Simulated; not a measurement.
**SiNHF2: single-point calculation**

- system: SiNHF2
- method: MP2/def2-TZVP, RHF

The geometry was optimised with B3LYP/def2-SVP.

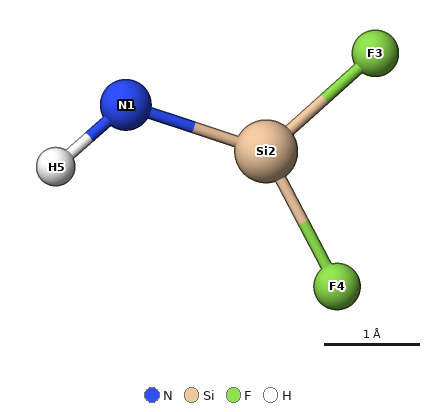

*The structure (ball-and-stick view, seen at a tilt; atoms are numbered from 1 in the order of the input).*

Bond lengths as drawn: F–Si 1.60 to 1.61 Å, H–N 1.02 Å and N–Si 1.58 Å.

Input file:
```yaml
crystal:
  periodic: [false, false, false]
  atoms:
    - {symbol: N, position_ang: [-0.048580, 1.007439, -0.922493]}
    - {symbol: Si, position_ang: [0.138361, -0.369723, -0.169193]}
    - {symbol: F, position_ang: [1.592871, -0.916207, 0.206812]}
    - {symbol: F, position_ang: [-0.856715, -1.502606, 0.385963]}
    - {symbol: H, position_ang: [-0.971037, 1.362997, -1.165589]}
basis:
  gaussian: {orbitals: def2-TZVP}
correlation: {method: mp2, frozen_orbitals: {F: 1, H: 0, "N": 1, Si: 5}}
```

Run on 1 thread of Arm Neoverse V2, 24 GiB of memory available, shared host.

Launch command:
```bash
dft run input.yaml --threads 1 --pin off --max-ram 3480MiB --events-out events.jsonl --progress --plain --runs-dir runs
```

The program's output:
```
Functional definition: HF
  name "HF"
  exchange = exact_x
  correlation = 0
883 factors; integrals over basis functions are off by at most 1.0e-3 eV
mean field evaluation 1: about -14772.8538 eV, gradient 4.9e1 eV
mean field evaluation 2: about -14772.9723 eV, gradient 4.9e1 eV
mean field evaluation 4: about -14777.2746 eV, gradient 3.3e0 eV
mean field evaluation 8: about -14777.3337 eV, gradient 4.6e-1 eV
mean field evaluation 16: about -14777.3366 eV, gradient 1.9e-6 eV
mean field -14777.33656098 eV, -543.0571021776 hartree, gradient 1.9e-6 eV, S^2 0.000000; 0 other end points of the search recorded, 0 dependent functions left out
8 core orbitals not correlated: weight in the atoms' cores, before any rotation towards them, 1.000 or more for the frozen orbitals, at most 0.000 for the correlated occupied ones
reference -14777.33656098 eV, -543.0571021776 hartree; 12, 12 occupied and 116, 116 virtual orbitals, 883 factors
second order -22.16645520 eV of doubles, -0.00000000 eV of singles
Total energy: -14799.50301618 eV, -543.8717043811 hartree
```

Key numbers:

```csv
quantity,value
outcome,converged
total energy,−543.871704 hartree
SCF energy,−543.057102 hartree
MP2 energy,−543.871704 hartree
correlation energy,−0.814602 hartree
basis functions,136
SCF solution under orbital rotations,stable
wall time,2.1 s
peak memory,0.19 GiB
```
